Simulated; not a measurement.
## Electronic structure of BFH₄O···NH₃ in real space

```xyz
11

B     0.2417   -1.4550   -0.4967
F     0.8835   -1.1663    0.7258
H     0.9289   -2.1186   -1.2584
H    -0.9262   -1.7864   -0.3604
H    -0.1402    0.6730   -0.5046
O     0.1465   -0.0063   -1.2342
H     0.0021    0.6683    1.4652
N    -0.4981    1.3612    0.8986
H     1.0292    0.2438   -1.5429
H    -0.1789    2.2931    1.1675
H    -1.4886    1.2932    1.1401
```

Level of theory: UKS B3LYP/def2-SVP.

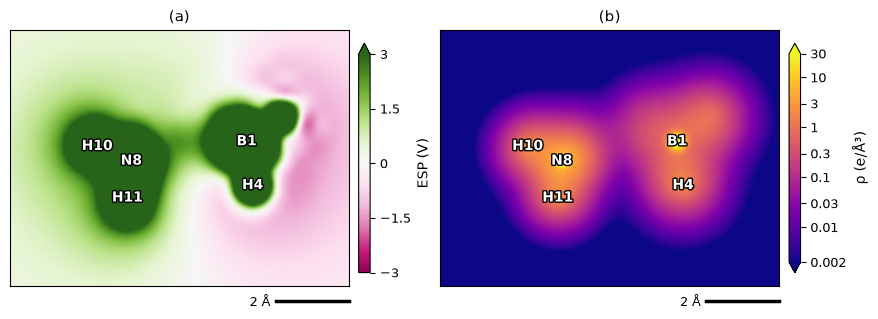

Figure 1. (a) molecular electrostatic potential; (b) total electron density on the plane of atoms H10, N8 and H11.

**What does the map show?**

The section cuts through B, H and N sites.
N–H (1.02 Å): ρ is about 2.8 e/Å³ halfway.
B–H (1.22 Å): the density is about 1.2 e/Å³ at the midpoint.
Outside the dense part of the complex the potential is most negative (−1.9 V) near H3, which lies off the plane.

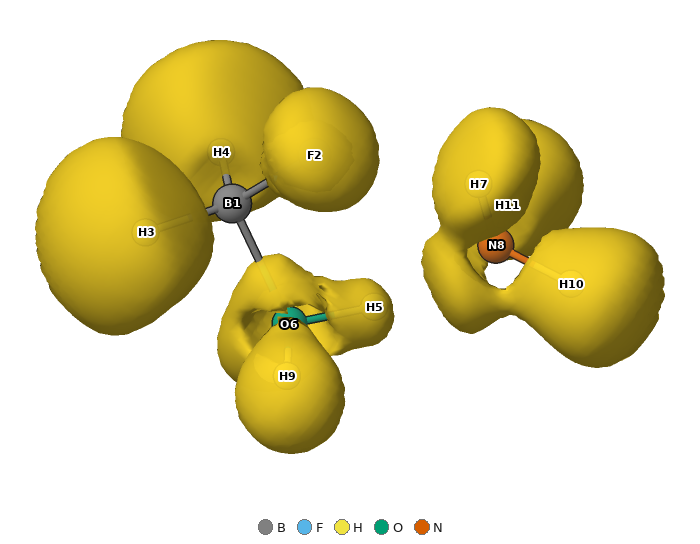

Figure 2. Isosurface of the electron localisation function at 0.8 (yellow), seen at a tilt. Only the valence region is drawn (cores and ρ < 0.01 e/Å³ removed).

**Describe the localisation domains.**

The ELF exceeds this value in two regions around hydrogen nuclei, one region on F in which the atom's valence shell and bonds are merged, one joined region spread over several atoms (H, N), in which their bonds and any lone pairs are merged and one joined region spread over several atoms (H, O), in which their bonds and any lone pairs are merged. Along the contacts the grid gives the following. N8···H5 (1.60 Å): the ELF dips to about 0.35 between them: a closed-shell contact with the geometry of a hydrogen bond. B–F (1.41 Å): the ELF peaks at about 0.90 between the atoms: a shared but strongly polarised pair.

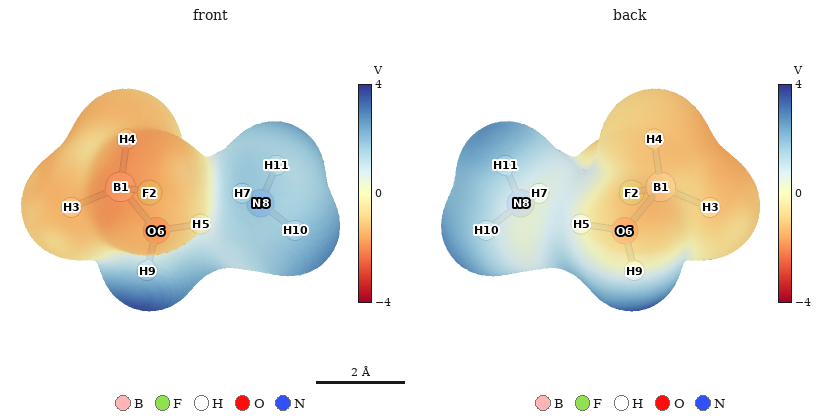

Figure 3. The electrostatic potential painted on the density surface at 0.004 e/bohr³, seen from the front and from behind; the colour scale runs from red (negative) to blue (positive).

**Which sites attract a positive test charge, and which a negative one?**

A positive charge is drawn to the negative regions and a negative charge to the positive ones. The most negative region (about −2.0 V, or −46 kcal/mol for a unit charge) lies over F2, the most positive (about +3.6 V, or +83 kcal/mol for a unit charge) over H9.

The B3LYP/def2-SVP relaxation behind this (11 atoms in its input) took 82 s on 2 threads of Arm Neoverse V1, with a peak memory of 0.23 GiB. The command was `dft run input.yaml --threads 2 --pin off --max-ram 3072MiB --backend cpu --events-out ev --progress --plain --runs-dir out`. The host was shared, and the program was a development build.
